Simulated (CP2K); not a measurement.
# The F K edge of 1,1-difluoroethylene in the gas phase

1,1-difluoroethylene (C₂H₂F₂) as a free molecule: its F 1s excitations, computed by linear-response time-dependent DFT in CP2K (PBE with 45 % exact exchange, aug-cc-pVTZ basis) at a relaxed geometry; the core level is corrected by the GW2X method. Each line is drawn as a Gaussian of 0.4 eV full width. The dashed line marks the ionisation threshold.

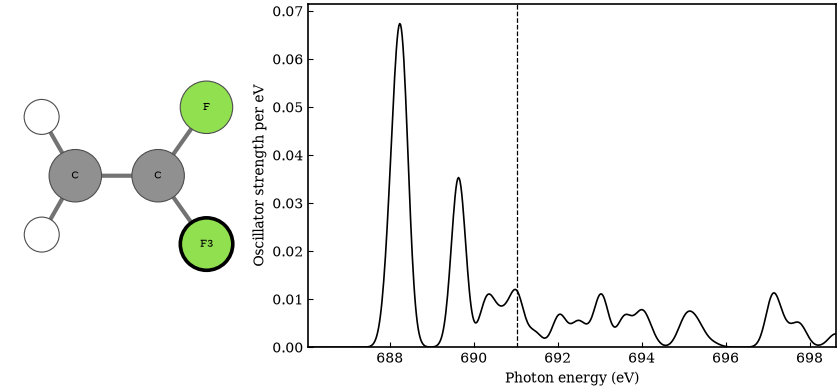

The first maximum lies at 688.2 eV, 2.8 eV below the threshold at 691.0 eV. F3 stands for two atoms with the same bonds; the curves are for one atom. Vibrations and relativity are left out; lines and thresholds can be off by up to about 3 eV. Lines above the threshold stand for a continuum and depend on the basis set.

Run time: 29 s on 2 threads of Arm Neoverse V2, shared host (CP2K, core-level spectrum, PBEh(45%), all-electron, C2H2F2, 6 atoms, basis aug-cc-pVTZ).
